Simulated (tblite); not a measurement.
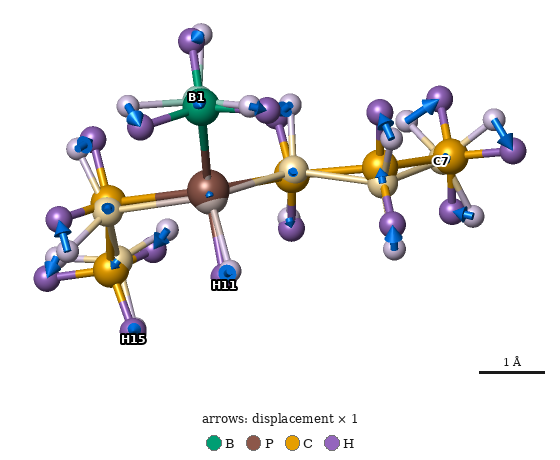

A relaxation of C$_{5}$H$_{16}$BP. The starting structure is drawn faded, the final one solid; blue arrows show the displacements, at their true length. The two geometries are superimposed by the best rigid fit.

The picture is a ball-and-stick view, seen from a free direction.

These are results of tblite, GFN2-xTB geometry optimisation, gas phase, not measurements. 

### What happened in the run?

The energy falls by 82.8 kJ/mol in 112 geometry steps. An H atom moves most after the best rigid fit: 0.66 Å. By element the largest moves are H 0.66 Å, C 0.25 Å, B 0.23 Å, P 0.10 Å. Near-neighbour distances that change, for instance: C–P 1.806 → 1.842 Å, C–H 1.116 → 1.094 Å, B–P 1.900 → 1.914 Å, C–C 1.538 → 1.523 Å. Bond angles that change, for instance: C–P–H 111.2° → 99.1°, B–P–C 107.5° → 117.3°, B–P–H 110.5° → 119.9°. Among other motions, groups turn about C–C by about 40°, C–P by about 20°. The run took 0.83 s on 1 thread of Intel(R) Xeon(R) Platinum 8488C, on a shared host.
